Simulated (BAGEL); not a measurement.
**ROHF/def2-SVP (density fitting with qzvpp-jkfit) run of Si2H4ClO (SMILES O[Si]([SiH3])Cl)**

What is the vertical doublet–quartet gap of Si2H4ClO at ROHF/def2-SVP (density fitting with qzvpp-jkfit)? 

Program for the calculation: BAGEL 1.2.2.

3 further runs of the same task are left out: 3 set aside as unsound or not needed. Runs told in other sessions of the task aren't counted.

**1. Starting point**

Si2H4ClO: 8 atoms, total charge 0, spin state doublet. As SMILES, `O[Si]([SiH3])Cl`. The shape is that of a PBE0-D4/def2-TZVP optimisation. This is one conformer, not always the lowest.

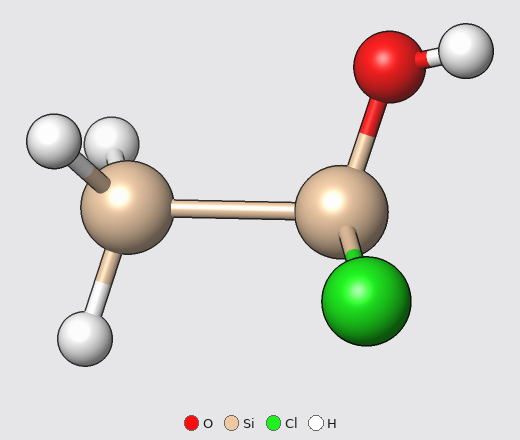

The structure, seen from a chosen angle (oxygen red, silicon light orange, chlorine green, hydrogen white).

**2. The energy at ROHF/def2-SVP (density fitting with qzvpp-jkfit)**

calc.json

```json
{ "bagel" : [

{
  "title" : "molecule",
  "basis" : "svp",
  "df_basis" : "qzvpp-jkfit",
  "angstrom" : true,
  "geometry" : [
    { "atom" : "O", "xyz" : [   -0.248400,    0.296900,   -1.978500 ] },
    { "atom" : "Si", "xyz" : [   -0.430900,   -0.734900,   -0.709400 ] },
    { "atom" : "Si", "xyz" : [   -0.075200,    0.491500,    1.266600 ] },
    { "atom" : "Cl", "xyz" : [    0.993700,   -2.242200,   -0.847500 ] },
    { "atom" : "H", "xyz" : [   -0.083400,   -0.074900,   -2.848100 ] },
    { "atom" : "H", "xyz" : [   -1.107800,    1.556400,    1.353800 ] },
    { "atom" : "H", "xyz" : [    1.281600,    1.100500,    1.304000 ] },
    { "atom" : "H", "xyz" : [   -0.237400,   -0.450400,    2.403500 ] }
  ]
},
{ "title" : "rohf", "nopen" : 1 },
{ "title" : "print", "file" : "orbitals.molden", "orbitals" : true }

]}
```

The run is started by

```
$ BAGEL_NUM_THREADS=1 BAGEL calc.json > calc.out
```

What it wrote:

```text
* using 1 threads per process

  ===============================================================
  ===============================================================

  *** Geometry ***

  { "atom" : "O", "xyz" : [     -0.469408,      0.561060,     -3.738823 ] },
  { "atom" : "Si", "xyz" : [     -0.814283,     -1.388760,     -1.340572 ] },
  { "atom" : "Si", "xyz" : [     -0.142107,      0.928800,      2.393527 ] },
  { "atom" : "Cl", "xyz" : [      1.877821,     -4.237144,     -1.601543 ] },
  { "atom" : "H", "xyz" : [     -0.157603,     -0.141540,     -5.382129 ] },
  { "atom" : "H", "xyz" : [     -2.093439,      2.941170,      2.558311 ] },
  { "atom" : "H", "xyz" : [      2.421873,      2.079644,      2.464203 ] },
  { "atom" : "H", "xyz" : [     -0.448621,     -0.851133,      4.541957 ] },

  Number of auxiliary basis functions:      533

  Since a DF basis is specified, we compute 2- and 3-index integrals:
    o Being stored without compression. Storage requirement is 0.033 GB

  Number of basis functions:       88
  Number of electrons      :       57

    * METHOD: MOLECULE                             0.25

  *** Open-shell HF ***

  === Nuclear Repulsion ===
   262.2864112936

      * DIIS with orbital gradients will be used.

  === ROHF iteration (svp) ===
      0      -1114.02188056          0.03299895           0.21
      1      -1114.14170459          0.02283355           0.21
      2      -1114.18518050          0.01510735           0.21
      3      -1114.21617783          0.00122821           0.21
      4      -1114.21726768          0.00050484           0.21
      5      -1114.21758648          0.00021895           0.21
      6      -1114.21766829          0.00005443           0.21
      7      -1114.21771448          0.00001405           0.21
      8      -1114.21772561          0.00000519           0.21
      9      -1114.21772685          0.00000207           0.21
     10      -1114.21772735          0.00000101           0.21
     11      -1114.21772754          0.00000043           0.21
     12      -1114.21772757          0.00000016           0.21
     13      -1114.21772759          0.00000006           0.21
     14      -1114.21772760          0.00000002           0.21
     15      -1114.21772760          0.00000001           0.21
    * SCF iteration converged.

    * S^2 (ROHF) is 0.7500

    * Permanent dipole moment:
           (    0.337498,    -0.090126,     0.277968) a.u.

    * METHOD: ROHF                                 3.59

    * METHOD: PRINT                                0.01

  ===============================================================
```

It took 4.2 s on 1 thread of Arm Neoverse V2, shared host; peak memory 0.14 GiB.

**3. The quartet**

input.json

```json
{ "bagel" : [

{
  "title" : "molecule",
  "basis" : "svp",
  "df_basis" : "qzvpp-jkfit",
  "angstrom" : "true",
  "geometry" : [
    { "atom" : "O", "xyz" : [      -0.248400,       0.296900,      -1.978500 ] },
    { "atom" : "Si", "xyz" : [      -0.430900,      -0.734900,      -0.709400 ] },
    { "atom" : "Si", "xyz" : [      -0.075200,       0.491500,       1.266600 ] },
    { "atom" : "Cl", "xyz" : [       0.993700,      -2.242200,      -0.847500 ] },
    { "atom" : "H", "xyz" : [      -0.083400,      -0.074900,      -2.848100 ] },
    { "atom" : "H", "xyz" : [      -1.107800,       1.556400,       1.353800 ] },
    { "atom" : "H", "xyz" : [       1.281600,       1.100500,       1.304000 ] },
    { "atom" : "H", "xyz" : [      -0.237400,      -0.450400,       2.403500 ] }
  ]
},

{ "title" : "rohf", "nopen" : 3 },

{ "title" : "print", "file" : "orbitals.molden", "orbitals" : "true" }

]}
```

The run is started by

```
$ BAGEL_NUM_THREADS=1 BAGEL input.json > input.out
```

What it wrote:

```text
* using 1 threads per process

  ===============================================================
  ===============================================================

  *** Geometry ***

  { "atom" : "O", "xyz" : [     -0.469408,      0.561060,     -3.738823 ] },
  { "atom" : "Si", "xyz" : [     -0.814283,     -1.388760,     -1.340572 ] },
  { "atom" : "Si", "xyz" : [     -0.142107,      0.928800,      2.393527 ] },
  { "atom" : "Cl", "xyz" : [      1.877821,     -4.237144,     -1.601543 ] },
  { "atom" : "H", "xyz" : [     -0.157603,     -0.141540,     -5.382129 ] },
  { "atom" : "H", "xyz" : [     -2.093439,      2.941170,      2.558311 ] },
  { "atom" : "H", "xyz" : [      2.421873,      2.079644,      2.464203 ] },
  { "atom" : "H", "xyz" : [     -0.448621,     -0.851133,      4.541957 ] },

  Number of auxiliary basis functions:      533

  Since a DF basis is specified, we compute 2- and 3-index integrals:
    o Being stored without compression. Storage requirement is 0.033 GB

  Number of basis functions:       88
  Number of electrons      :       57

    * METHOD: MOLECULE                             0.26

  *** Open-shell HF ***

  === Nuclear Repulsion ===
   262.2864112936

      * DIIS with orbital gradients will be used.

  === ROHF iteration (svp) ===
      0      -1113.66272169          0.03478204           0.22
      1      -1113.77878038          0.03221632           0.22
      2      -1113.86276847          0.02304797           0.22
      3      -1113.94646351          0.00243400           0.22
      4      -1113.95428066          0.00151755           0.22
      5      -1113.95797668          0.00078799           0.22
      6      -1113.96015385          0.00053834           0.22
      7      -1113.96171161          0.00048211           0.22
      8      -1113.96295148          0.00043614           0.22
      9      -1113.96498241          0.00038021           0.23
     10      -1113.96669019          0.00029631           0.22
     11      -1113.96726466          0.00023565           0.22
     12      -1113.96819371          0.00034279           0.22
     13      -1113.96821865          0.00014698           0.22
     14      -1113.96829240          0.00006103           0.22
     15      -1113.96834207          0.00002996           0.22
     16      -1113.96833913          0.00001490           0.23
     17      -1113.96833755          0.00000772           0.23
     18      -1113.96833692          0.00000464           0.22
     19      -1113.96833702          0.00000288           0.22
     20      -1113.96833678          0.00000171           0.22
     21      -1113.96833682          0.00000117           0.22
     22      -1113.96833687          0.00000088           0.22
     23      -1113.96833690          0.00000060           0.22
     24      -1113.96833695          0.00000042           0.22
     25      -1113.96833698          0.00000034           0.22
     26      -1113.96833700          0.00000022           0.23
     27      -1113.96833700          0.00000014           0.22
     28      -1113.96833698          0.00000009           0.22
     29      -1113.96833696          0.00000006           0.22
     30      -1113.96833695          0.00000004           0.22
     31      -1113.96833695          0.00000003           0.22
     32      -1113.96833695          0.00000002           0.22
     33      -1113.96833695          0.00000002           0.22
     34      -1113.96833695          0.00000001           0.22
     35      -1113.96833695          0.00000001           0.22
     36      -1113.96833695          0.00000001           0.22
    * SCF iteration converged.

    * S^2 (ROHF) is 3.7500

    * Permanent dipole moment:
           (    0.102313,    -0.173796,    -0.045143) a.u.

    * METHOD: ROHF                                 8.42

    * METHOD: PRINT                                0.01

  ===============================================================
```

Run time: 9 s. Hardware: 1 thread of Arm Neoverse V2, shared host; peak memory 0.14 GiB.

**4. Results**

Level: ROHF/def2-SVP (density fitting with qzvpp-jkfit).

| quantity | value |
| --- | --- |
| doublet: total energy | -1114.21773 Eh |
| doublet: dipole moment | 1.13 D |
| doublet: ⟨S²⟩ | 0.750 |
| quartet: total energy | -1113.96834 Eh |
| quartet: dipole moment | 0.53 D |
| quartet: ⟨S²⟩ | 3.750 |
| vertical energy of the quartet above the doublet | 6.786 eV |

At this shape the quartet lies 6.79 eV (655 kJ/mol) above the doublet.
